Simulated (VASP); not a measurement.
## Single-point calculation, with input and output: CdSe

The run: single-point calculation of CdSe (P1, 2 atoms in the cell). Method and program: DFT, PBE, plane waves, PAW (VASP 6.6.1).

The structure was built on a prototype by a generator. It belongs to a series of runs on one base structure; here: strained and displaced.

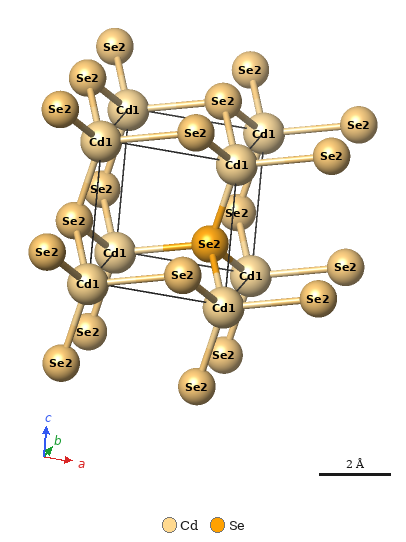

**Figure 1.** The structure as given in the input (ball-and-stick view of the cell of the calculation, set on other vectors, seen slightly off an axis; neighbours outside the cell are drawn fainter; atoms are numbered from 1 in the order of the input).

## Key numbers

- outcome: converged
- space group (tolerance 0.01 Å): P1 (1)
- electrons treated: 18
- free energy: −5.3261 eV
- Fermi energy: 1.531 eV
- band gap: 0.53 eV
- pressure: 5.08 GPa
- largest force (length of the vector): 0.990 eV/Å
- hardware: 1 CPU thread, shared host
- wall time: 79 s
- peak memory: 0.24 GiB

## Notes

The cell is under a pressure of 5.1 GPa at this level, so it is not at its equilibrium volume.

## INCAR
```
ENCUT = 520.000000
SIGMA = 0.020000
EDIFF = 1.00e-07
GGA = PE
PREC = Accurate
IBRION = -1
ISIF = 2
ISMEAR = -1
NBANDS = 16
NELM = 120
NSW = 0
LASPH = .TRUE.
LCHARG = .TRUE.
LELF = .TRUE.
LWAVE = .FALSE.
LREAL = .FALSE.
```

## KPOINTS
```
KPOINTS created by Atomic Simulation Environment
0
Gamma
6 6 6
0 0 0
```

## POSCAR
```
Cd Se
 1.0000000000000000
    -0.1198000000000000    3.1234999999999999    2.9350999999999998
     2.9891999999999999   -0.1024000000000000    2.9177000000000000
     2.9005000000000001    3.0173999999999999   -0.0137000000000000
 Cd  Se
   1   1
Cartesian
  2.7909421300000004  6.0469864899999992  2.8828831600000000
  1.2910902200000001  1.5055449599999999  1.5092451199999999
```

Launched with:
```bash
mpirun -np 1 vasp_std
```

## OSZICAR
```
N       E                     dE             d eps       ncg     rms          rms(c)
DAV:   1     0.109036126741E+03    0.10904E+03   -0.88547E+03  3616   0.102E+03
DAV:   2    -0.169665215764E+01   -0.11073E+03   -0.10456E+03  4328   0.250E+02
DAV:   3    -0.570454110309E+01   -0.40079E+01   -0.40016E+01  4296   0.497E+01
DAV:   4    -0.572098689214E+01   -0.16446E-01   -0.16445E-01  4680   0.317E+00
DAV:   5    -0.572108954904E+01   -0.10266E-03   -0.10266E-03  4296   0.218E-01    0.673E+00
DAV:   6    -0.535005550766E+01    0.37103E+00   -0.55164E-01  5280   0.925E+00    0.522E+00
DAV:   7    -0.532516333095E+01    0.24892E-01   -0.16665E-01  4392   0.273E+00    0.218E+00
DAV:   8    -0.532587756068E+01   -0.71423E-03   -0.16412E-02  4136   0.158E+00    0.269E-01
DAV:   9    -0.532599095236E+01   -0.11339E-03   -0.16750E-03  4472   0.553E-01    0.511E-02
DAV:  10    -0.532605718926E+01   -0.66237E-04   -0.18878E-04  4568   0.174E-01    0.435E-02
DAV:  11    -0.532610379083E+01   -0.46602E-04   -0.78520E-05  4280   0.583E-02    0.153E-02
DAV:  12    -0.532610353805E+01    0.25278E-06   -0.31406E-06  4392   0.236E-02    0.493E-03
DAV:  13    -0.532610397358E+01   -0.43554E-06   -0.14295E-06  4360   0.836E-03    0.204E-03
DAV:  14    -0.532610399381E+01   -0.20233E-07   -0.64588E-08  3656   0.197E-03
   1 F= -.53261040E+01 E0= -.53261040E+01  d E =-.100946E-07
```

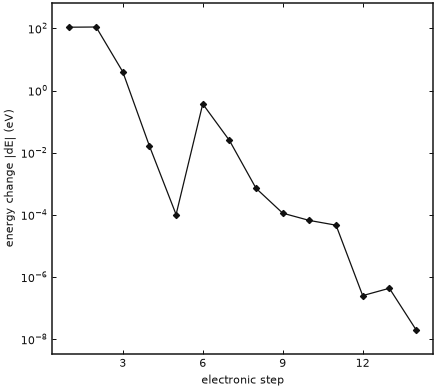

**Figure 2.** Convergence of the self-consistent field: energy change |dE| against the electronic step. It takes 14 electronic steps. The density is held fixed in the first few steps, and dE rises again when its update begins.

## Parts of OUTCAR
```
k-points           NKPTS =    112   k-points in BZ     NKDIM =    112   number of bands    NBANDS=     16

   NELECT =      18.0000    total number of electrons

   dimension x,y,z NGX =    32 NGY =   32 NGZ =   32
   dimension x,y,z NGXF=    64 NGYF=   64 NGZF=   64

  energy-cutoff  :      520.00
  volume of cell :       54.96
      direct lattice vectors                 reciprocal lattice vectors
    -0.119800000  3.123500000  2.935100000    -0.160157830  0.154722646  0.169512762
     2.989200000 -0.102400000  2.917700000     0.161917210 -0.154865936  0.171415432
     2.900500000  3.017400000 -0.013700000     0.171284319  0.165992425 -0.169656052

 k-points in reciprocal lattice and weights: KPOINTS created by Atomic Simulation Env
   0.00000000  0.00000000  0.00000000       0.005
   0.16666667 -0.00000000  0.00000000       0.009
   0.33333333  0.00000000  0.00000000       0.009
   0.50000000  0.00000000  0.00000000       0.005
   0.00000000  0.16666667 -0.00000000       0.009
   0.16666667  0.16666667 -0.00000000       0.009
   0.33333333  0.16666667  0.00000000       0.009
   0.50000000  0.16666667  0.00000000       0.009
  -0.33333333  0.16666667 -0.00000000       0.009
  -0.16666667  0.16666667 -0.00000000       0.009
   0.00000000  0.33333333 -0.00000000       0.009
   0.16666667  0.33333333  0.00000000       0.009
   0.33333333  0.33333333  0.00000000       0.009
   0.50000000  0.33333333 -0.00000000       0.009
  -0.33333333  0.33333333 -0.00000000       0.009
  -0.16666667  0.33333333 -0.00000000       0.009
  -0.00000000  0.50000000 -0.00000000       0.005
   0.16666667  0.50000000 -0.00000000       0.009
   0.33333333  0.50000000 -0.00000000       0.009
   0.50000000  0.50000000  0.00000000       0.005
   0.00000000 -0.00000000  0.16666667       0.009
   0.16666667 -0.00000000  0.16666667       0.009
   0.33333333  0.00000000  0.16666667       0.009
   0.50000000  0.00000000  0.16666667       0.009
  -0.33333333  0.00000000  0.16666667       0.009
  -0.16666667  0.00000000  0.16666667       0.009
   0.00000000  0.16666667  0.16666667       0.009
   0.16666667  0.16666667  0.16666667       0.009
   0.33333333  0.16666667  0.16666667       0.009
   0.50000000  0.16666667  0.16666667       0.009
  -0.33333333  0.16666667  0.16666667       0.009
  -0.16666667  0.16666667  0.16666667       0.009
  -0.00000000  0.33333333  0.16666667       0.009
   0.16666667  0.33333333  0.16666667       0.009
   0.33333333  0.33333333  0.16666667       0.009
   0.50000000  0.33333333  0.16666667       0.009
  -0.33333333  0.33333333  0.16666667       0.009
  -0.16666667  0.33333333  0.16666667       0.009
   0.00000000  0.50000000  0.16666667       0.009
   0.16666667  0.50000000  0.16666667       0.009
   0.33333333  0.50000000  0.16666667       0.009
   0.50000000  0.50000000  0.16666667       0.009
  -0.33333333  0.50000000  0.16666667       0.009
  -0.16666667  0.50000000  0.16666667       0.009
   0.00000000 -0.33333333  0.16666667       0.009
   0.16666667 -0.33333333  0.16666667       0.009
   0.33333333 -0.33333333  0.16666667       0.009
   0.50000000 -0.33333333  0.16666667       0.009
  -0.33333333 -0.33333333  0.16666667       0.009
  -0.16666667 -0.33333333  0.16666667       0.009
  -0.00000000 -0.16666667  0.16666667       0.009
   0.16666667 -0.16666667  0.16666667       0.009
   0.33333333 -0.16666667  0.16666667       0.009
   0.50000000 -0.16666667  0.16666667       0.009
  -0.33333333 -0.16666667  0.16666667       0.009
  -0.16666667 -0.16666667  0.16666667       0.009
   0.00000000 -0.00000000  0.33333333       0.009
   0.16666667 -0.00000000  0.33333333       0.009
   0.33333333 -0.00000000  0.33333333       0.009
   0.50000000  0.00000000  0.33333333       0.009
  -0.33333333  0.00000000  0.33333333       0.009
  -0.16666667  0.00000000  0.33333333       0.009
   0.00000000  0.16666667  0.33333333       0.009
   0.16666667  0.16666667  0.33333333       0.009
   0.33333333  0.16666667  0.33333333       0.009
   0.50000000  0.16666667  0.33333333       0.009
  -0.33333333  0.16666667  0.33333333       0.009
  -0.16666667  0.16666667  0.33333333       0.009
   0.00000000  0.33333333  0.33333333       0.009
   0.16666667  0.33333333  0.33333333       0.009
   0.33333333  0.33333333  0.33333333       0.009
   0.50000000  0.33333333  0.33333333       0.009
  -0.33333333  0.33333333  0.33333333       0.009
  -0.16666667  0.33333333  0.33333333       0.009
   0.00000000  0.50000000  0.33333333       0.009
   0.16666667  0.50000000  0.33333333       0.009
   0.33333333  0.50000000  0.33333333       0.009
   0.50000000  0.50000000  0.33333333       0.009
  -0.33333333  0.50000000  0.33333333       0.009
  -0.16666667  0.50000000  0.33333333       0.009
   0.00000000 -0.33333333  0.33333333       0.009
   0.16666667 -0.33333333  0.33333333       0.009
   0.33333333 -0.33333333  0.33333333       0.009
   0.50000000 -0.33333333  0.33333333       0.009
  -0.33333333 -0.33333333  0.33333333       0.009
  -0.16666667 -0.33333333  0.33333333       0.009
  -0.00000000 -0.16666667  0.33333333       0.009
   0.16666667 -0.16666667  0.33333333       0.009
   0.33333333 -0.16666667  0.33333333       0.009
   0.50000000 -0.16666667  0.33333333       0.009
  -0.33333333 -0.16666667  0.33333333       0.009
  -0.16666667 -0.16666667  0.33333333       0.009
   0.00000000  0.00000000  0.50000000       0.005
   0.16666667 -0.00000000  0.50000000       0.009
   0.33333333 -0.00000000  0.50000000       0.009
   0.50000000 -0.00000000  0.50000000       0.005
  -0.00000000  0.16666667  0.50000000       0.009
   0.16666667  0.16666667  0.50000000       0.009
   0.33333333  0.16666667  0.50000000       0.009
   0.50000000  0.16666667  0.50000000       0.009
  -0.33333333  0.16666667  0.50000000       0.009
  -0.16666667  0.16666667  0.50000000       0.009
  -0.00000000  0.33333333  0.50000000       0.009
   0.16666667  0.33333333  0.50000000       0.009
   0.33333333  0.33333333  0.50000000       0.009
   0.50000000  0.33333333  0.50000000       0.009
  -0.33333333  0.33333333  0.50000000       0.009
  -0.16666667  0.33333333  0.50000000       0.009
   0.00000000  0.50000000  0.50000000       0.005
   0.16666667  0.50000000  0.50000000       0.009
   0.33333333  0.50000000  0.50000000       0.009
   0.50000000  0.50000000  0.50000000       0.005

 E-fermi :   1.5314

 k-point     1 :       0.0000    0.0000    0.0000
  band No.  band energies     occupation
      1     -11.6170      2.00000
      2      -7.0239      2.00000
      3      -6.9038      2.00000
      4      -6.8191      2.00000
      5      -6.5355      2.00000
      6      -6.5171      2.00000
      7       0.8342      2.00000
      8       1.1712      2.00000
      9       1.2679      2.00000
     10       1.7946      0.00000
     11       6.8226      0.00000
     12       7.1907      0.00000
     13       7.4811      0.00000
     14      10.9781      0.00000
     15      11.8066      0.00000
     16      12.5216      0.00000

 k-point     2 :       0.1667   -0.0000    0.0000
  band No.  band energies     occupation
      1     -11.5165      2.00000
      2      -6.9505      2.00000
      3      -6.8508      2.00000
      4      -6.7849      2.00000
      5      -6.5372      2.00000
      6      -6.5241      2.00000
      7      -0.9036      2.00000
      8       0.9673      2.00000
      9       1.0184      2.00000
     10       3.1712      0.00000
     11       6.8766      0.00000
     12       7.3680      0.00000
     13       7.8710      0.00000
     14      11.0292      0.00000
     15      11.4053      0.00000
     16      12.0886      0.00000

 k-point     3 :       0.3333    0.0000    0.0000
  band No.  band energies     occupation
      1     -11.3096      2.00000
      2      -6.8074      2.00000
      3      -6.7418      2.00000
      4      -6.6096      2.00000
      5      -6.5310      2.00000
      6      -6.5131      2.00000
      7      -2.8231      2.00000
      8       0.5086      2.00000
      9       0.6669      2.00000
     10       3.9319      0.00000
     11       7.3777      0.00000
     12       7.9969      0.00000
     13       8.2569      0.00000
     14      11.0444      0.00000
     15      11.6909      0.00000
     16      11.9518      0.00000

 k-point     4 :       0.5000    0.0000    0.0000
  band No.  band energies     occupation
      1     -11.2037      2.00000
      2      -6.7689      2.00000
      3      -6.7189      2.00000
      4      -6.5308      2.00000
      5      -6.5094      2.00000
      6      -6.2988      2.00000
      7      -3.7484      2.00000
      8       0.2928      2.00000
      9       0.5138      2.00000
     10       4.0124      0.00000
     11       7.5865      0.00000
     12       8.2258      0.00000
     13       8.6104      0.00000
     14      11.1810      0.00000
     15      12.8254      0.00000
     16      13.6069      0.00000

 k-point     5 :       0.0000    0.1667   -0.0000
  band No.  band energies     occupation
      1     -11.5284      2.00000
      2      -7.0022      2.00000
      3      -6.8913      2.00000
      4      -6.7355      2.00000
      5      -6.5309      2.00000
      6      -6.5146      2.00000
      7      -0.5834      2.00000
      8       0.7754      2.00000
      9       1.1126      2.00000
     10       3.0468      0.00000
     11       6.6586      0.00000
     12       7.4858      0.00000
     13       7.6515      0.00000
     14      11.1218      0.00000
     15      11.5529      0.00000
     16      11.9372      0.00000

 [... the levels of 106 k-points are left out ...]

 k-point   112 :       0.5000    0.5000    0.5000
  band No.  band energies     occupation
      1     -11.1795      2.00000
      2      -6.8513      2.00000
      3      -6.7837      2.00000
      4      -6.5281      2.00000
      5      -6.4737      2.00000
      6      -6.1747      2.00000
      7      -3.3617      2.00000
      8      -0.0252      2.00000
      9       0.5059      2.00000
     10       3.3438      0.00000
     11       6.9720      0.00000
     12       7.9773      0.00000
     13       8.7074      0.00000
     14      11.2039      0.00000
     15      12.8316      0.00000
     16      13.9836      0.00000

  Total        1.6632464      1.6628761      1.9031629      0.2370387      1.2004771     -0.4799724
  in kB       48.4854057     48.4746116     55.4792271      6.9099295     34.9951889    -13.9917060
  external PRESSURE =      50.8130815 kB  Pullay stress =       0.0000000 kB

 POSITION                                       TOTAL-FORCE (eV/Angst)
 -----------------------------------------------------------------------------------
      2.79094      6.04699      2.88288        -0.859484      0.457276      0.177639
      1.29109      1.50554      1.50925         0.859484     -0.457276     -0.177639
 -----------------------------------------------------------------------------------
    total drift:                                0.000411      0.000015      0.000120

  FREE ENERGIE OF THE ION-ELECTRON SYSTEM (eV)
  ---------------------------------------------------
  free  energy   TOTEN  =        -5.3261039938 eV

  energy  without entropy=       -5.3261039837  energy(sigma->0) =       -5.32610399
```

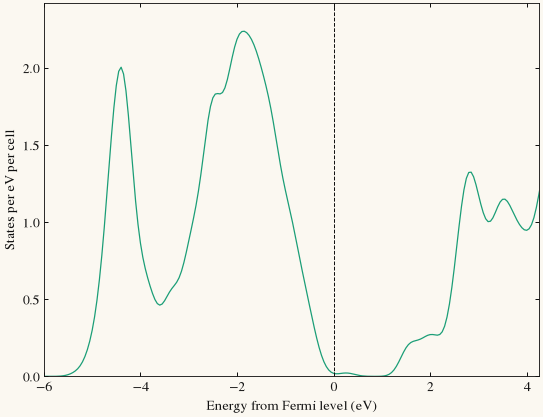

**Figure 3.** Density of states (the curve is built from the levels of the k mesh with Gaussians 0.4 eV wide, which also blur the band edges), with energies from the Fermi level. Small ripples come from the finite k-point mesh.

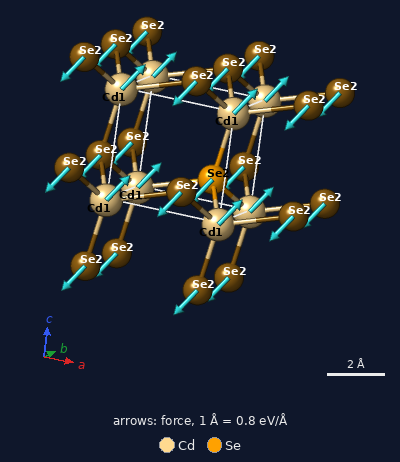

**Figure 4.** Forces on the atoms as teal arrows (ball-and-stick view of the cell of the calculation, set on other vectors, seen slightly off an axis; neighbours outside the cell are drawn fainter; atoms are numbered from 1 in the order of the input). The largest act on Cd1 (0.99 eV/Å); Se2 (0.99 eV/Å). The geometry is not a stationary point of this energy.

Hardware used: one MPI rank of Intel Xeon Platinum 8488C. The machine was shared with other jobs.
